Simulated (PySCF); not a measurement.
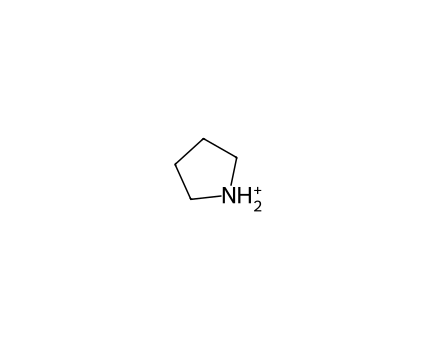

The species has charge +1 and is a spin singlet.

Question: Transcribe the drawing into SMILES.

Answer: C1CC[NH2+]C1

Question: What is the molecular formula?

Answer: C4H10N, charge +1.

The parts below concern this one geometry. Atoms keep their numbers from picture to picture. The computed structure is the end point of a PBE0-D3(BJ)/def2-SVP optimisation. No frequency run is at hand to confirm it as a minimum.

### Geometry

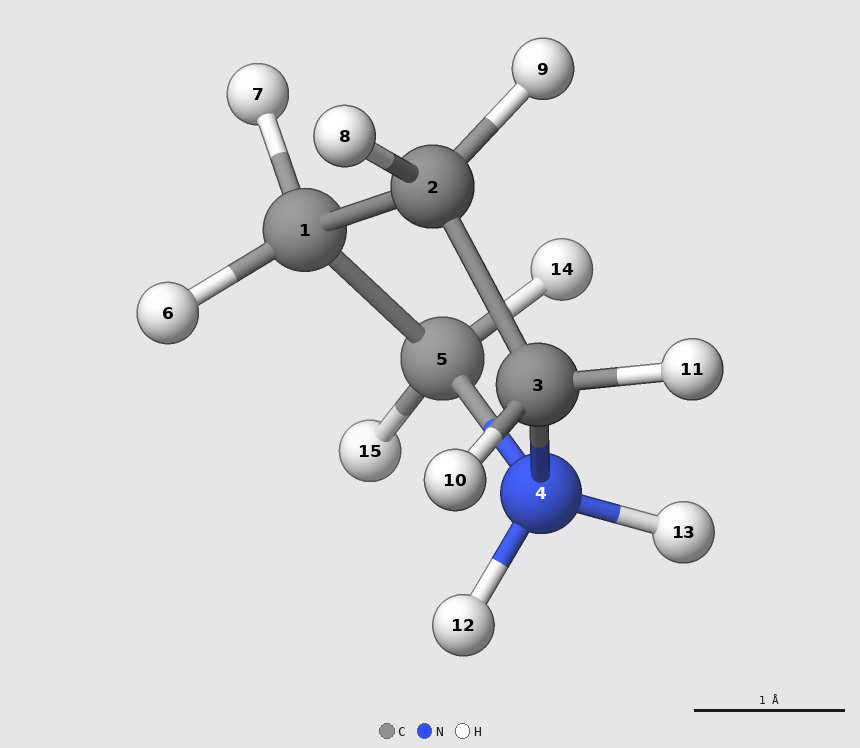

Numbered structure. No frequency run is at hand to confirm it as a minimum.

Give the bond lengths.

```json
{"bond": "C1–C2", "length (Å)": "1.526", "order": "single"}
{"bond": "C1–C5", "length (Å)": "1.515", "order": "single"}
{"bond": "C1–H6", "length (Å)": "1.103", "order": "single"}
{"bond": "C1–H7", "length (Å)": "1.098", "order": "single"}
{"bond": "C2–C3", "length (Å)": "1.526", "order": "single"}
{"bond": "C2–H8", "length (Å)": "1.098", "order": "single"}
{"bond": "C2–H9", "length (Å)": "1.101", "order": "single"}
{"bond": "C3–N4", "length (Å)": "1.525", "order": "single"}
{"bond": "C3–H10", "length (Å)": "1.098", "order": "single"}
{"bond": "C3–H11", "length (Å)": "1.097", "order": "single"}
{"bond": "N4–C5", "length (Å)": "1.512", "order": "single"}
{"bond": "N4–H12", "length (Å)": "1.025", "order": "single"}
{"bond": "N4–H13", "length (Å)": "1.025", "order": "single"}
{"bond": "C5–H14", "length (Å)": "1.099", "order": "single"}
{"bond": "C5–H15", "length (Å)": "1.098", "order": "single"}
```

### NMR shielding

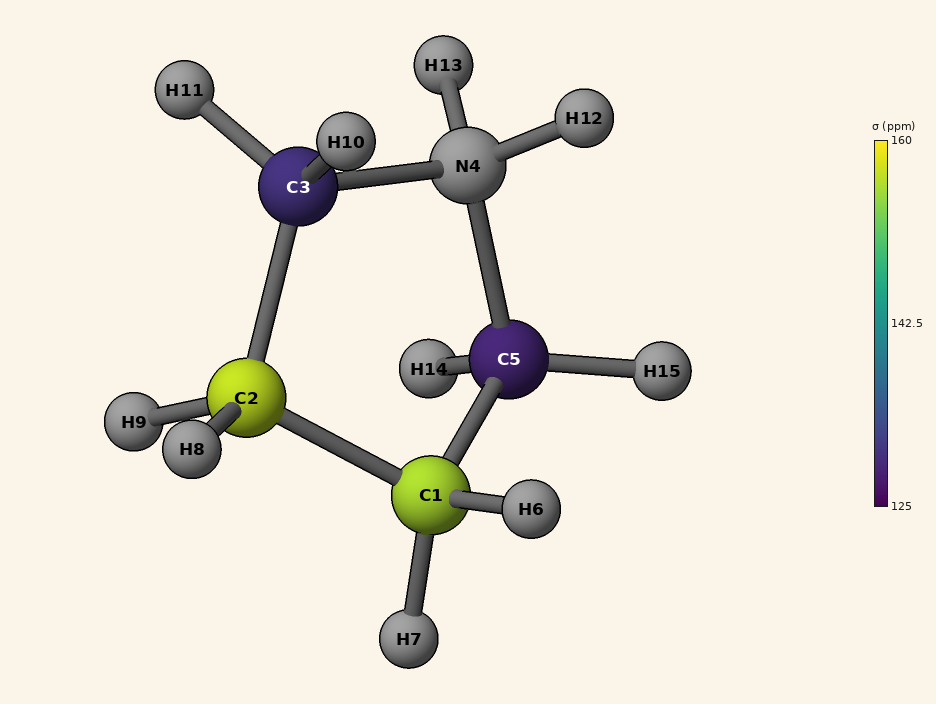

Atoms are coloured by their isotropic NMR shieldings (C only, the others grey). No frequency run is at hand to confirm it as a minimum. Properties computed with GIAO ωB97X-D/pcSseg-2 NMR shielding, non-relativistic, gas phase (PySCF 2.14.0).

Question: Which C atom is the most shielded (lowest chemical shift)?

Answer: C2 (156.7 ppm).

Question: Which C atom is the least shielded (highest chemical shift)?

Answer: C5 (128.9 ppm).

Question: How wide is the range of C shifts?

Answer: 27.8 ppm.

List the isotropic NMR shieldings of the C atoms.

```
atom  σ (ppm)
  C1    155.6
  C2    156.7
  C3    130.3
  C5    128.9
```

### Electronic properties

No frequency run is at hand to confirm it as a minimum. Properties computed with PBE0/def2-SVPD, gas phase (PySCF 2.14.0). Excitations: vertical, linear response.

What does the calculation give?

- HOMO energy (Kohn–Sham orbital): −14.27 eV
- LUMO energy (Kohn–Sham orbital): −4.56 eV
- HOMO–LUMO gap: 9.71 eV
- mean static polarisability: 49.1 bohr³
- lowest vertical singlet excitation: 8.59 eV
- its oscillator strength: 0.006
- brightest of the 10 lowest singlets: 9.53 eV
- its oscillator strength: 0.04

### Ring current

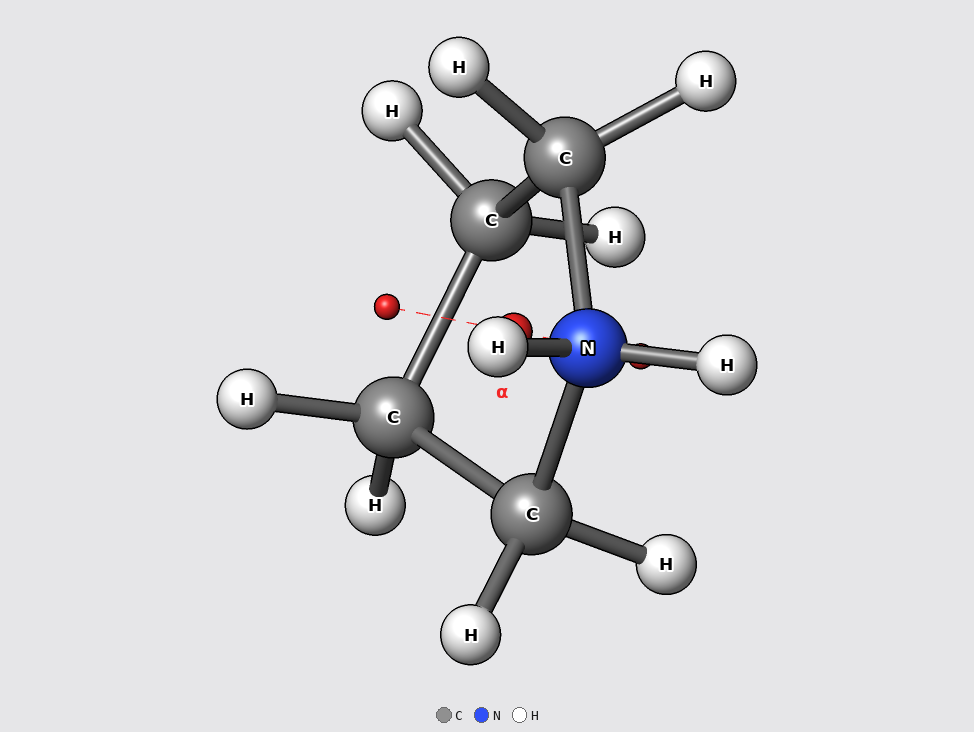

The small points mark where nucleus-independent chemical shifts (NICS) were computed: at the centre of each lettered ring and 1 Å above and below it. No frequency run is at hand to confirm it as a minimum. Level of theory: GIAO PBE0/pcSseg-1 NMR shielding, non-relativistic, gas phase (PySCF 2.14.0).

Give NICS(0), NICS(1) and the out-of-plane component NICS(1)zz for each ring (means of the two sides).

| ring | members | NICS(0) | NICS(1) | NICS(1)zz |
| --- | --- | --- | --- | --- |
| α | C4N | −7.6 | −4.4 | −6.2 |

Values in ppm.

Question: What do the values say about the ring currents?

Answer: Ring α: weak, as in a non-aromatic ring. NICS is one index among several.

### Spin–spin coupling

No frequency run is at hand to confirm it as a minimum. Level of theory: B3LYP/pcJ-1 indirect spin-spin coupling, non-relativistic, gas phase (PySCF 2.14.0). Isotopes: 13C, 1H, 15N.

Give the spin–spin coupling constants of these pairs, with the number of bonds between them: C3/N4, N4/H15, N4/H10, N4/H11, N4/H6, N4/H8, N4/H7.

```csv
pair,bonds apart,J (Hz)
"C3, N4",1,−3.9
"N4, H15",2,−1.7
"N4, H10",2,−0.6
"N4, H11",2,−1.4
"N4, H6",3,−0.5
"N4, H8",3,−6.5
"N4, H7",3,−8.7
```

Wall time of the runs with 15 atoms in the input: PBE0/pcSseg-1 NMR shielding, 12 s; B3LYP/pcJ-1 indirect spin-spin coupling, 37 s; wB97X-D/pcSseg-2 NMR shielding, 62 s; PBE0-D3(BJ)/def2-SVP geometry optimisation, 75 s; TDDFT PBE0/def2-SVPD, 2.7 min. They ran on one thread (processor not recorded). The times give a sense of scale, and aren't a controlled comparison.
